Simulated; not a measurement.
**Alloy of ZnO and MgO (30 of 48 Zn sites exchanged), 96 atoms**

How does this alloy cell relax, and what gap do PBEsol and HSE06 give?

All numbers are computed with an electronic-structure code (PAW, plane waves).

### 1 The system as built

96 atoms (18 Zn, 30 Mg, 48 O); a = 9.824 Å, b = 11.343 Å, c = 10.194 Å, α = 90.00°, β = 90.00°, γ = 90.00°. All atoms were shaken off their sites by about 0.02 Å along each axis; atoms next to an added one may be pushed further to make room.

Plan of the steps: (2) PBEsol cell relaxation at the single k point (¼, ¼, ¼), on 1 × NVIDIA H100 80GB HBM3 with 4 threads of AMD EPYC 7R13; (3) HSE06 single point at the single k point (¼, ¼, ¼), on 1 × NVIDIA H100 80GB HBM3 with 4 threads of AMD EPYC 7R13.

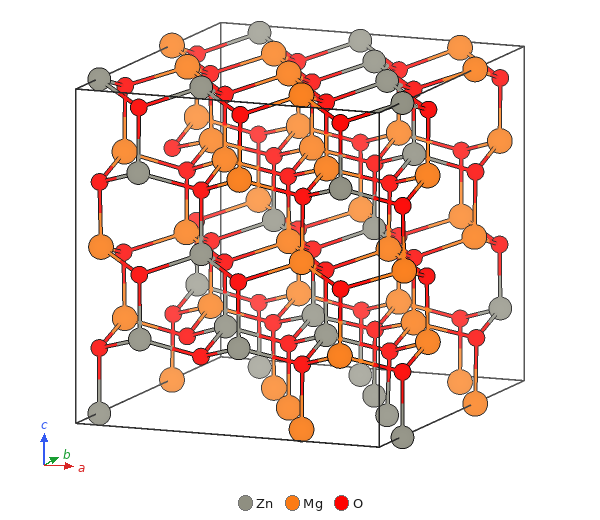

Start, viewed slightly off an axis; zinc grey, magnesium orange, oxygen red. Atoms on faces are repeated.

### 2 PBEsol relaxation of the cell and the positions

Contents of in.yaml:

```yaml
crystal:
  lattice:
    - [9.823720, 0.000000, 0.000000]
    - [0.000000, 11.343455, 0.000000]
    - [0.000000, 0.000000, 10.193815]
  atoms:
    - { symbol: Zn, position: [0.170580, 0.084149, 0.246215] }
    - { symbol: Zn, position: [0.165723, 0.083543, 0.744048] }
    - { symbol: Zn, position: [0.497155, 0.082900, 0.243227] }
    - { symbol: Zn, position: [0.333359, 0.335525, 0.246539] }
    - { symbol: Zn, position: [0.000834, 0.834497, 0.248986] }
    - { symbol: Zn, position: [0.833381, 0.082657, 0.745061] }
    - { symbol: Zn, position: [0.665861, 0.332986, 0.244826] }
    - { symbol: Zn, position: [0.503072, 0.586660, 0.242444] }
    - { symbol: Zn, position: [0.835439, 0.585054, 0.748418] }
    - { symbol: Zn, position: [0.997785, 0.165967, 0.996309] }
    - { symbol: Zn, position: [0.333207, 0.168283, 0.496130] }
    - { symbol: Zn, position: [0.333713, 0.166211, 0.995744] }
    - { symbol: Zn, position: [0.334173, 0.666122, 0.498864] }
    - { symbol: Zn, position: [0.167588, 0.915915, 0.998419] }
    - { symbol: Zn, position: [0.828642, 0.413557, 0.000974] }
    - { symbol: Zn, position: [0.665772, 0.665036, 0.498640] }
    - { symbol: Zn, position: [0.667018, 0.662644, 0.998273] }
    - { symbol: Zn, position: [0.499706, 0.916499, 0.997899] }
    - { symbol: Mg, position: [0.000883, 0.334816, 0.247996] }
    - { symbol: Mg, position: [0.998929, 0.336767, 0.745598] }
    - { symbol: Mg, position: [0.499231, 0.083123, 0.747339] }
    - { symbol: Mg, position: [0.331404, 0.331988, 0.746570] }
    - { symbol: Mg, position: [0.165338, 0.582343, 0.246891] }
    - { symbol: Mg, position: [0.167671, 0.584407, 0.742073] }
    - { symbol: Mg, position: [0.000423, 0.831873, 0.750653] }
    - { symbol: Mg, position: [0.833270, 0.078451, 0.245525] }
    - { symbol: Mg, position: [0.666143, 0.335539, 0.743053] }
    - { symbol: Mg, position: [0.500893, 0.579437, 0.744571] }
    - { symbol: Mg, position: [0.335936, 0.834287, 0.246605] }
    - { symbol: Mg, position: [0.337041, 0.831759, 0.747779] }
    - { symbol: Mg, position: [0.835280, 0.582166, 0.245374] }
    - { symbol: Mg, position: [0.666591, 0.831331, 0.245660] }
    - { symbol: Mg, position: [0.665863, 0.834079, 0.750457] }
    - { symbol: Mg, position: [0.003775, 0.165258, 0.494983] }
    - { symbol: Mg, position: [0.165524, 0.416322, 0.500467] }
    - { symbol: Mg, position: [0.169497, 0.414888, 0.995897] }
    - { symbol: Mg, position: [0.995455, 0.666477, 0.496253] }
    - { symbol: Mg, position: [0.998791, 0.665306, 0.997646] }
    - { symbol: Mg, position: [0.665958, 0.164658, 0.496919] }
    - { symbol: Mg, position: [0.665022, 0.165469, 0.996237] }
    - { symbol: Mg, position: [0.502076, 0.419103, 0.497019] }
    - { symbol: Mg, position: [0.502760, 0.416673, 0.999440] }
    - { symbol: Mg, position: [0.333504, 0.667645, 0.996989] }
    - { symbol: Mg, position: [0.164280, 0.915373, 0.497885] }
    - { symbol: Mg, position: [0.832395, 0.415402, 0.498518] }
    - { symbol: Mg, position: [0.501679, 0.917384, 0.492764] }
    - { symbol: Mg, position: [0.832687, 0.917381, 0.495699] }
    - { symbol: Mg, position: [0.828328, 0.917444, 0.000154] }
    - { symbol: O, position: [0.997090, 0.167710, 0.191817] }
    - { symbol: O, position: [0.999032, 0.165089, 0.689134] }
    - { symbol: O, position: [0.333234, 0.165703, 0.190454] }
    - { symbol: O, position: [0.334232, 0.166513, 0.688172] }
    - { symbol: O, position: [0.168184, 0.415705, 0.189680] }
    - { symbol: O, position: [0.165867, 0.419437, 0.685302] }
    - { symbol: O, position: [0.001068, 0.669010, 0.193820] }
    - { symbol: O, position: [0.999143, 0.666916, 0.690778] }
    - { symbol: O, position: [0.665339, 0.170005, 0.190274] }
    - { symbol: O, position: [0.668291, 0.169075, 0.692478] }
    - { symbol: O, position: [0.502966, 0.415597, 0.191911] }
    - { symbol: O, position: [0.501035, 0.416497, 0.691862] }
    - { symbol: O, position: [0.331353, 0.667189, 0.191645] }
    - { symbol: O, position: [0.334565, 0.666419, 0.691510] }
    - { symbol: O, position: [0.163841, 0.918861, 0.189985] }
    - { symbol: O, position: [0.164281, 0.915412, 0.693789] }
    - { symbol: O, position: [0.835232, 0.417492, 0.192290] }
    - { symbol: O, position: [0.835453, 0.418319, 0.694303] }
    - { symbol: O, position: [0.668025, 0.666419, 0.195587] }
    - { symbol: O, position: [0.666748, 0.667767, 0.692438] }
    - { symbol: O, position: [0.503606, 0.916874, 0.191269] }
    - { symbol: O, position: [0.500062, 0.917134, 0.693209] }
    - { symbol: O, position: [0.829334, 0.915839, 0.190666] }
    - { symbol: O, position: [0.832927, 0.917117, 0.692928] }
    - { symbol: O, position: [0.170049, 0.081986, 0.440338] }
    - { symbol: O, position: [0.168119, 0.082275, 0.940461] }
    - { symbol: O, position: [0.996219, 0.336394, 0.444231] }
    - { symbol: O, position: [0.003385, 0.333184, 0.943621] }
    - { symbol: O, position: [0.497163, 0.079848, 0.442152] }
    - { symbol: O, position: [0.502215, 0.083531, 0.941884] }
    - { symbol: O, position: [0.330319, 0.333848, 0.438835] }
    - { symbol: O, position: [0.332337, 0.333014, 0.941001] }
    - { symbol: O, position: [0.167136, 0.583967, 0.441143] }
    - { symbol: O, position: [0.163444, 0.585758, 0.940702] }
    - { symbol: O, position: [0.999195, 0.832417, 0.440684] }
    - { symbol: O, position: [0.000623, 0.834106, 0.938500] }
    - { symbol: O, position: [0.831573, 0.086765, 0.443625] }
    - { symbol: O, position: [0.831905, 0.084715, 0.941133] }
    - { symbol: O, position: [0.663903, 0.333982, 0.439220] }
    - { symbol: O, position: [0.666753, 0.331904, 0.941916] }
    - { symbol: O, position: [0.501795, 0.583675, 0.440492] }
    - { symbol: O, position: [0.498852, 0.585665, 0.939713] }
    - { symbol: O, position: [0.334261, 0.834381, 0.438634] }
    - { symbol: O, position: [0.333058, 0.831847, 0.939908] }
    - { symbol: O, position: [0.836400, 0.582364, 0.439108] }
    - { symbol: O, position: [0.834670, 0.583556, 0.942031] }
    - { symbol: O, position: [0.665623, 0.834730, 0.441998] }
    - { symbol: O, position: [0.667615, 0.832109, 0.938937] }
  symmetry: { detect: false }
kpoints:
  mp_grid: { grid: [1, 1, 1], shift: [0.25, 0.25, 0.25] }
hamiltonian:
  xc: pbesol
scf:
  occupations: { method: fermi_dirac, width: 0.01 }
relax:
  f_tol: 0.03
  max_steps: 80
  escape_saddle: false
  adjacent_minimum: "off"
  cell: { fix: [alpha, beta, gamma] }
output:
  forces: true
  eigenvalues: true
  populations: true
```

The run is started by

```
$ dft run in.yaml --threads 4 --pin off --max-ram 61750MiB --runs-dir r --events-out ev --progress --plain --backend cuda --devices 0, --max-vram 37GiB
```

Standard output:

```text
Pseudopotentials: kind: paw
Functional definition: PBEsol
  exchange = pbesol_x
  correlation = pbesol_c
Crystal: 96 atoms, lattice volume = 1135.947 Å³
Basis set: ecut = 420 eV, 22207 PW (Γ), exchange–correlation on 144×160×144 points (8 copies of the dense FFT grid, shifted against one another)
Bands: 498, of which v1, the nominal top of the filled ones, is band 402 counted from 1 (401 counted from 0)
Symmetry: 1 space group operations
k-points: 1
Non-local potential: Zn, projectors of the file, l = 0: 2, l = 1: 2, l = 2: 3, l = 3: 1
Non-local potential: Mg, projectors of the file, l = 0: 3, l = 1: 2, l = 2: 1
Non-local potential: O, projectors of the file, l = 0: 2, l = 1: 2, l = 2: 1
PAW form: soft (Blöchl's): semilocal exchange-correlation on the pseudo side does not see the compensation charge
PAW frozen core: Zn, regenerated for the run's functional, and the local potential with it (the file was generated under x = pbe(κ = 0.804, μ = 0.2195149727645171), c = pbe(β = 0.06672455060314922))
PAW frozen core: Mg, regenerated for the run's functional, and the local potential with it (the file was generated under x = pbe(κ = 0.804, μ = 0.2195149727645171), c = pbe(β = 0.06672455060314922))
PAW frozen core: O, regenerated for the run's functional, and the local potential with it (the file was generated under x = pbe(κ = 0.804, μ = 0.2195149727645171), c = pbe(β = 0.06672455060314922))
PAW one-centre angular grid: Zn, 590 points (default); XC on 64 Gauss nodes
PAW one-centre angular grid: Mg, 110 points (default); XC on 64 Gauss nodes
PAW one-centre angular grid: O, 110 points (default); XC on 64 Gauss nodes
Initial density: superposition of atomic densities (neutral atoms: chi_scale 0, normalization atom), corrected by the library's trained network
Initial wavefunctions: pseudopotential atomic-orbital guess
Functional: x = pbesol(κ = 0.804, μ = 0.12345679012345678), c = pbesol(β = 0.046)
SCF iter   1: F=—  HF=-143427.702931 eV  |F-HF|=—  |Δ(HF+E_count)|=         —  Δρ=1.47e-2  dr2=2.08e0  ethr=1.77e-3  ⟨swp⟩=7.0  Hψ=1996  notcnv=0  defer=12
preconditioner: auto → Resta (q_TF=auto, 2.576 Å⁻¹)  ε∞=4.9  [insulator: Δε(μ)=2.826 eV  Ē_g=13.244 eV  σ=0.010 eV  W_gap=1.00  n_scr=328 (ndim 8)  ℏωp=26.2 eV  f_vac=0.037  D(μ)=0.00/eV (n_scr^D=0)  ε∞_Penn≈4.9]
SCF iter   2: F=—  HF=-143427.128942 eV  |F-HF|=—  |Δ(HF+E_count)|=   5.74e-1  Δρ=2.42e-3  dr2=3.20e-2  ethr=2.59e-4  ⟨swp⟩=2.0  Hψ=858  notcnv=0  defer=92
SCF iter   3: F=—  HF=-143427.126669 eV  |F-HF|=—  |Δ(HF+E_count)|=   2.27e-3  Δρ=1.12e-3  dr2=1.35e-2  ethr=3.98e-6  ⟨swp⟩=2.0  Hψ=692  notcnv=0  defer=92
SCF iter   4: F=—  HF=-143427.128444 eV  |F-HF|=—  |Δ(HF+E_count)|=   1.77e-3  Δρ=5.39e-4  dr2=2.85e-3  ethr=1.67e-6  ⟨swp⟩=3.0  Hψ=643  notcnv=0  defer=92
SCF iter   5: F=—  HF=-143427.123957 eV  |F-HF|=—  |Δ(HF+E_count)|=   4.49e-3  Δρ=1.75e-4  dr2=3.32e-4  ethr=3.55e-7  ⟨swp⟩=2.0  Hψ=772  notcnv=0  defer=92
SCF iter   6: F=—  HF=-143427.123908 eV  |F-HF|=—  |Δ(HF+E_count)|=   4.85e-5  Δρ=4.25e-5  dr2=2.50e-5  ethr=4.12e-8  ⟨swp⟩=2.0  Hψ=688  notcnv=0  defer=92
SCF iter   7: F=—  HF=-143427.129165 eV  |F-HF|=—  |Δ(HF+E_count)|=   5.26e-3  Δρ=2.59e-5  dr2=5.74e-6  ethr=3.11e-9  ⟨swp⟩=2.0  Hψ=808  notcnv=0  defer=92
SCF iter   8: F=—  HF=-143427.129165 eV  |F-HF|=—  |Δ(HF+E_count)|=   1.57e-7  Δρ=7.87e-6  dr2=5.65e-7  ethr=7.14e-10  ⟨swp⟩=2.0  Hψ=688  notcnv=0  defer=92
SCF iter   9: F=—  HF=-143427.129166 eV  |F-HF|=—  |Δ(HF+E_count)|=   5.74e-7  Δρ=3.94e-6  dr2=1.35e-7  ethr=1.24e-11  ⟨swp⟩=12.0  Hψ=2648  notcnv=0
SCF iter  10: F=-143427.129166 eV  HF=-143427.129166 eV  |F-HF|=3.62e-8  |Δ(HF+E_count)|=   2.58e-8  Δρ=2.28e-6  dr2=4.47e-8  ethr=1.24e-11  ⟨swp⟩=4.0  Hψ=1355  notcnv=0
SCF 1 converged in 10 iterations: F = -143427.129166 eV  dr2 = 4.47e-8
relax step   1: F+E_penalty+E_count = -143427.12916559 eV  Δ(F+E_penalty+E_count) = +0.000e0 eV  max|allowed force component| = 1.109e0 eV/Å  Δτ_max = 0.0000 Å  P = +0.261 GPa  Ω = 1135.947 Å³  fix = [alpha, beta, gamma]  reactions: alpha -0.213, beta +0.038, gamma -0.071 GPa/rad  (10 SCF iters, dr2 threshold 1.00e-7 eV, accepted)
[... from here on, the SCF cycles and remarks between the steps are left out ...]
relax step   2: F+E_penalty+E_count = -143427.64106086 eV  Δ(F+E_penalty+E_count) = -5.119e-1 eV  max|allowed force component| = 6.848e-1 eV/Å  Δτ_max = 0.0405 Å  P = +0.083 GPa  Ω = 1136.745 Å³  energy of the carried Pulay correction = -3.000e-3 eV  fix = [alpha, beta, gamma]  reactions: alpha -0.155, beta +0.052, gamma -0.060 GPa/rad  (7 SCF iters, dr2 threshold 9.60e-6 eV, accepted)
relax step   3: F+E_penalty+E_count = -143427.95211559 eV  Δ(F+E_penalty+E_count) = -3.111e-1 eV  max|allowed force component| = 3.396e-2 eV/Å  Δτ_max = 0.0506 Å  P = +0.099 GPa  Ω = 1135.881 Å³  energy of the carried Pulay correction = +2.466e-4 eV  fix = [alpha, beta, gamma]  reactions: alpha +0.014, beta +0.050, gamma +0.036 GPa/rad  (7 SCF iters, dr2 threshold 9.60e-6 eV, accepted)
relax step   4: F+E_penalty+E_count = -143427.94926220 eV  Δ(F+E_penalty+E_count) = +2.853e-3 eV  max|allowed force component| = 3.509e-3 eV/Å  Δτ_max = 0.0074 Å  P = -0.053 GPa  Ω = 1137.171 Å³  energy of the carried Pulay correction = -4.600e-3 eV  fix = [alpha, beta, gamma]  reactions: alpha +0.018, beta +0.055, gamma +0.040 GPa/rad  (8 SCF iters, dr2 threshold 7.21e-8 eV, accepted)
relax step   5: F+E_penalty+E_count = -143427.95110270 eV  Δ(F+E_penalty+E_count) = -1.841e-3 eV  max|allowed force component| = 6.746e-4 eV/Å  Δτ_max = 0.0006 Å  P = -0.000 GPa  Ω = 1136.709 Å³  energy of the carried Pulay correction = -2.864e-3 eV  fix = [alpha, beta, gamma]  reactions: alpha +0.018, beta +0.055, gamma +0.040 GPa/rad  (6 SCF iters, dr2 threshold 8.55e-9 eV, accepted)
relax step   6: F+E_penalty+E_count = -143427.95166044 eV  Δ(F+E_penalty+E_count) = -5.577e-4 eV  max|allowed force component| = 9.737e-4 eV/Å  Δτ_max = 0.0000 Å  P = +0.008 GPa  Ω = 1136.709 Å³  fix = [alpha, beta, gamma]  reactions: alpha +0.015, beta +0.053, gamma +0.041 GPa/rad  stress off target by 6.88e-2 GPa on what of the cell is left free  SCF on the basis re-selected at this cell (its en [...]
relax step   7: F+E_penalty+E_count = -143427.95119421 eV  Δ(F+E_penalty+E_count) = +4.662e-4 eV  max|allowed force component| = 8.105e-4 eV/Å  Δτ_max = 0.0011 Å  P = -0.001 GPa  Ω = 1136.871 Å³  energy of the carried Pulay correction = -6.814e-4 eV  fix = [alpha, beta, gamma]  reactions: alpha +0.015, beta +0.053, gamma +0.042 GPa/rad  (6 SCF iters, dr2 threshold 1.19e-8 eV, accepted)
relax step   8: F+E_penalty+E_count = -143427.95113838 eV  Δ(F+E_penalty+E_count) = +5.583e-5 eV  max|allowed force component| = 7.822e-4 eV/Å  Δτ_max = 0.0000 Å  P = -0.000 GPa  Ω = 1136.871 Å³  fix = [alpha, beta, gamma]  reactions: alpha +0.015, beta +0.053, gamma +0.042 GPa/rad  stress off target by 4.72e-3 GPa on what of the cell is left free  SCF on the basis re-selected at this cell (its en [...]
SCF converged after 5 iterations
Free energy (F): -143427.951138 eV
Harris-Foulkes:  -143427.951138 eV  (|F-HF|=2.91e-10)
Internal energy: -143427.951138 eV  (E = F + TS)
E sigma→0 (E₀):  -143427.951138 eV
Fermi energy:    7.262331 eV
--- Per-component energies (eV) ---
  E_band       = -9510.082978
  E_kinetic    = 13100.988671
  E_local      = -92379.147432  (includes V_loc(G=0)·N_el)
  E_nonlocal   = 16359.424103
  E_hartree    = 34856.455385
  E_xc         = -6828.656068
  E_vxc        = -6589.903274  (∫ρ·V_xc dr)
  E_paw        = -48035.377089  (= ΣΔE_a)
  E_vpaw       = -9714.466062  (= ΣTr[D̂ρ^β])
  E_aug_tail   = 0.111463  (compensation charges beyond the density's cutoff)
  E_ewald      = -60519.562247
  E_core_change = 17.812076  (= ΣΔE_core)
  E_smearing   = -0.000000  (= −TS)
  E_closure    = -0.000000  (closes the sum)
  Σ components = -143427.951138   (vs F -143427.951138, Δ=0.00e0)
--- Forces (eV/Å), atoms counted from 1 ---
  atom   1  Zn     0.00017615     0.00004644    -0.00002641
  atom   2  Zn    -0.00029366    -0.00006954     0.00017465
[... 1 atom left out ...]
  atom   4  Zn    -0.00029849    -0.00020489     0.00049796
  atom   5  Zn    -0.00058619     0.00009378     0.00010322
[... 8 atoms left out ...]
  atom  14  Zn    -0.00016767     0.00003921     0.00058754
[... 3 atoms left out ...]
  atom  18  Zn     0.00007907     0.00044946     0.00044220
[... 40 atoms left out ...]
  atom  59  O      0.00009449     0.00014951    -0.00078296
[... 14 atoms left out ...]
  atom  74  O      0.00014045    -0.00013275    -0.00063389
[... 1 atom left out ...]
  atom  76  O      0.00014488     0.00017386    -0.00062465
[... 17 atoms left out ...]
  atom  94  O     -0.00008068     0.00011161    -0.00063507
[... 2 atoms left out ...]
  max |Σ_I F_I| component: 6.87e-5 eV/Å
--- Stress (GPa, compression-positive) ---
       -0.002502      -0.041716      -0.052826
       -0.041716      -0.002946      -0.014815
       -0.052826      -0.014815       0.004722
  P = ⅓ Tr σ = -0.0002 GPa (-0.002 kbar)
--- Band table (eV) ---
  k-point 0: bands = [... 390 lower levels ..., "5.3842", "5.3959", "5.4258", "5.4538", "5.4729", "5.5084", "5.5409", "5.5831", "5.6193", "5.7310", "5.7735", "5.7895", "8.7333", "9.7230", "9.9968", "10.1408", "10.5983", "10.8152", "10.9298", "11.1848", "11.3301", "11.5401", "11.6595", "11.7652", ... 84 higher levels ...]
--- Relaxed structure (6 steps of the walk, 6 accepted, 2 SCFs on fresh bases) ---
  F+E_penalty+E_count = -143427.95113838 eV   max|allowed force component| = 7.822e-4 eV/Å   (the final SCF, on the basis selected at the relaxed cell)
  cell:  # Å, volume = 1136.8706 Å³
    - [9.791239428665094, 2.1725989732965052e-144, -1.5272125027074728e-143]
    - [2.508701254375645e-144, 11.305903738566894, -1.146481991938299e-143]
    - [-1.5847481115389058e-143, -1.0302879789844022e-143, 10.269944099991593]
  atoms:
    - { symbol: Zn, position: [0.16706243262439308, 0.08368714166323704, 0.24619693920060942] }
    - { symbol: Zn, position: [0.1653534563374923, 0.08246317038214147, 0.7454906662544918] }
[... 94 atoms left out; the next input holds them all, rounded ...]
--- Löwdin populations: 96 sites ---
  site symbol       q [e]
     0     Zn     10.5864
     1     Zn     10.5907
[... 94 atoms left out ...]
  spilling = 0.009356 (of n_electrons = 804.000000)
```

Run time: 38 s. Hardware: 1 × NVIDIA H100 80GB HBM3 with 4 threads of AMD EPYC 7R13, shared host; peak host memory 1.4 GiB.

The walk (solves on a freshly chosen basis count as rows, and their energies jump a little):

| accepted step | energy change (eV) | largest force component (eV/Å) | SCF cycles | pressure (GPa) |
| --- | --- | --- | --- | --- |
| 1 | 0.000 | 1.109 | 10 | 0.26 |
| 2 | -0.512 | 0.685 | 7 | 0.08 |
| 3 | -0.823 | 0.034 | 7 | 0.10 |
| 4 | -0.820 | 0.004 | 8 | -0.05 |
| 5 | -0.822 | 0.001 | 6 | 0.00 |
| 6 | -0.822 | 0.001 | 6 | 0.01 |
| 7 | -0.822 | 0.001 | 6 | 0.00 |
| 8 | -0.822 | 0.001 | 5 | 0.00 |

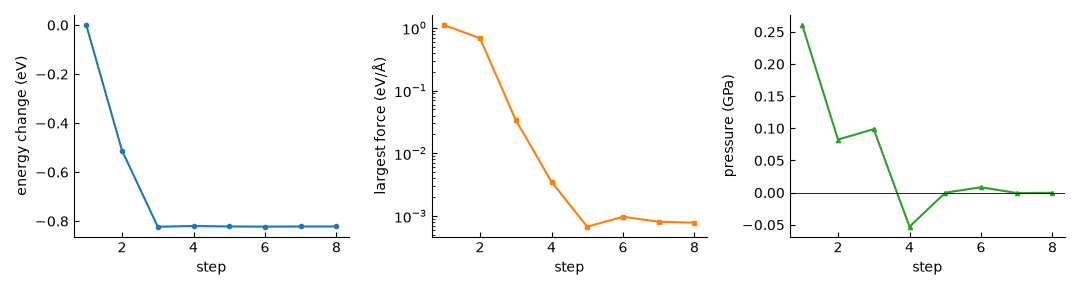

Energy, largest force component and pressure along the relaxation.

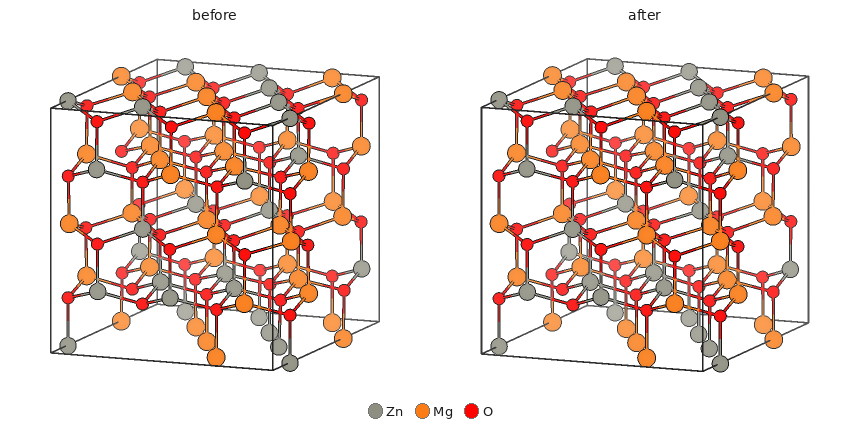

The cell before and after the relaxation.

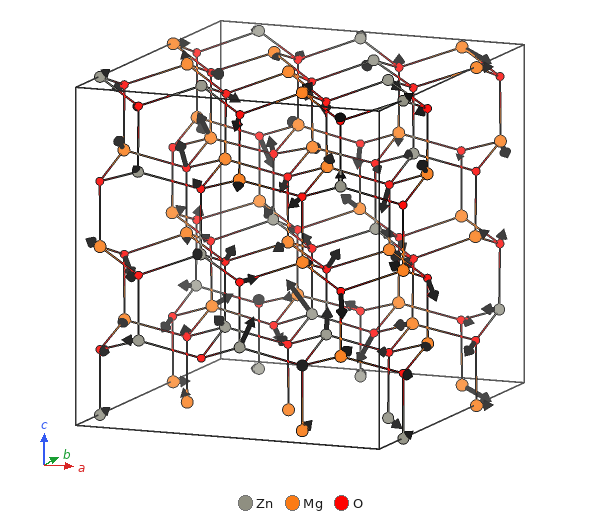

The relaxed cell; black arrows show the larger shifts of the atoms, drawn 15 times longer.

|  | before | after | change |
| --- | --- | --- | --- |
| a (Å) | 9.824 | 9.791 | -0.33 % |
| b (Å) | 11.343 | 11.306 | -0.33 % |
| c (Å) | 10.194 | 10.270 | +0.75 % |
| volume (Å³/atom) | 11.833 | 11.842 | +0.08 % |

Bond lengths by pair after relaxation (within a distance cut, which drops stretched bonds):

| pair | count | mean (Å) | spread (Å) | least | most |
| --- | --- | --- | --- | --- | --- |
| Mg–O | 120 | 1.974 | 0.007 | 1.961 | 1.990 |
| O–Zn | 72 | 1.979 | 0.009 | 1.961 | 2.003 |

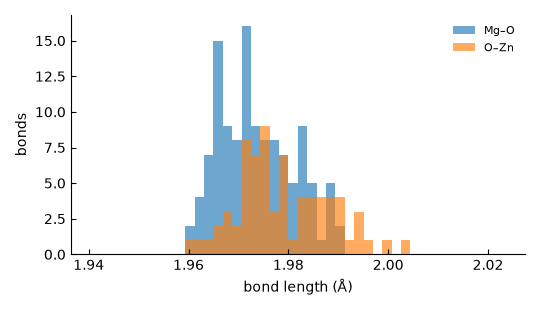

Spread of the bond lengths.

At the single k point (¼, ¼, ¼) the filled levels end at 5.789 eV and the empty ones begin at 8.733 eV, a spacing of 2.94 eV. This point lies off Γ, so the spacing can exceed the gap by much.

[end of part 1 of 2]
